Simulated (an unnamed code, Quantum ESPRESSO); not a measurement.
## LiCa: vibrational entropy S against temperature, fitted and tested on a withheld row

The structure was built from a prototype and need not be the compound's stable phase.

System: LiCa, 1 Ca and 1 Li in the cell, space group Pm-3m. Cell as run: a = 3.975, b = 3.975, c = 3.975 Å, angles 90.0, 90.0, 90.0°, 2 atoms.

Method: DFT PBE, scalar-relativistic, plane waves, PseudoDojo norm-conserving pseudopotentials (Quantum ESPRESSO 7.5). Settings shared by all rows: cutoff 74 Ry, 8×8×8 k-mesh, Marzari-Vanderbilt occupations, smearing width 0.02 Ry, 2×2×2 q-mesh, acoustic sum rule “simple”, DOS mesh 11×11×11. These are harmonic frequencies at zero temperature: anharmonic shifts and linewidths and thermal expansion are left out. The runs are without spin polarisation, although the cell has an odd electron count or an open d or f shell, so a magnetic state was not tested. The q mesh stands for a supercell only 7.9 Å across, so branches between the solved wavevectors are rough. The cutoff lies under the value recommended for these files.

Harmonic thermodynamic functions per atom, summed over the density of states scaled to three modes an atom; melting is ignored.

The table, with one value held back:

```tsv
temperature (K)	vibrational entropy S (J/mol-atom/K)
0	0.00
50	3.84
100	11.97
200	25.32
300	34.55
400	?
500	46.82
600	51.29
700	55.08
800	58.38
900	61.30
1000	63.91
```

Q: Fit the rows given and predict the vibrational entropy S at temperature = 400 K.

**Law.** At high temperature the harmonic entropy is S = 3R [ln(T/θ₀) + 1] + b/T², with kθ₀ the geometric mean of ħω, so S − 3R ln T is a straight line in 1/T² (3R = 24.943 J/(mol K), T in K). Only rows from 300 K up are used. In symbols, S − 3R ln T = c0 + c1 (10⁴/T²), with vibrational entropy S in J/mol-atom/K.

**Fit.** Least squares on 7 rows: the means are 0.0338953 for 10⁴/T² and -108.234 for S − 3R ln T; the sums about the means are Sxx = 0.00758787 and Sxy = 0.0503541. So c1 = Sxy/Sxx = 6.6361 and c0 = -108.234 − c1 × 0.0338953 = -108.459.

```tsv
temperature (K)	10⁴/T²	S − 3R ln T	computed	fit	computed − fit
300	0.11111	-107.7217	34.55	34.550	0.000
500	0.04	-108.1935	46.82	46.820	0.000
600	0.027778	-108.2712	51.29	51.287	0.003
700	0.020408	-108.3262	55.08	55.083	-0.003
800	0.015625	-108.3569	58.38	58.382	-0.002
900	0.012346	-108.3749	61.30	61.298	0.002
1000	0.01	-108.3929	63.91	63.910	0.000
```

The intercept is 3R (1 − ln θ₀), so θ₀ = exp(1 − c0/3R) = 210 K, or 146 cm⁻¹.

**Prediction.** At temperature = 400 K, 10⁴/T² = 0.0625, the fit gives S − 3R ln T = -108.0442, so the law predicts 41.403 J/mol-atom/K. The computed value is 41.41 J/mol-atom/K, within one unit of its last digit of the prediction. The row lies between fitted rows, so this is an interpolation.

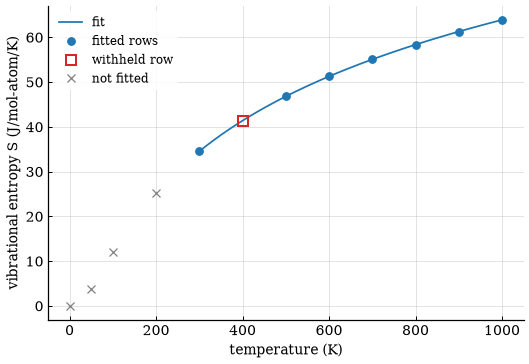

The rows, the fitted law and the withheld row.

Wall times in the study that this comes from, which may hold more runs than are used here (PBE, LiCa, 2 atoms, k-mesh 8×8×8, cutoff 74 Ry), on shared hosts:

| program | run | q-mesh | hardware | wall time |
| --- | --- | --- | --- | --- |
| Quantum ESPRESSO's pw.x | SCF | – | 4 MPI ranks of Arm Neoverse N1 | 17 s |
| Quantum ESPRESSO's ph.x | phonons by linear response | 2×2×2 | 4 MPI ranks of Arm Neoverse N1 | 22 min |
| Quantum ESPRESSO's matdyn.x | phonon density of states | 2×2×2 | 1 thread of Arm Neoverse N1 | 4.9 s |

Each time is that of one step. Some steps read the files of earlier runs, which need not all be listed here.

[Host names and launcher messages were left out of these logs when they were recorded.]

[Logs are printed without paths, hosts, clocks, repeated set-up lines and the standing remarks that a program may print on its own settings, such as how far it seeks lower states.]

[Hosts, paths, dates, database ids (printed as entryN), source tags and the programs' standing remarks are cut or masked in the printed files.]
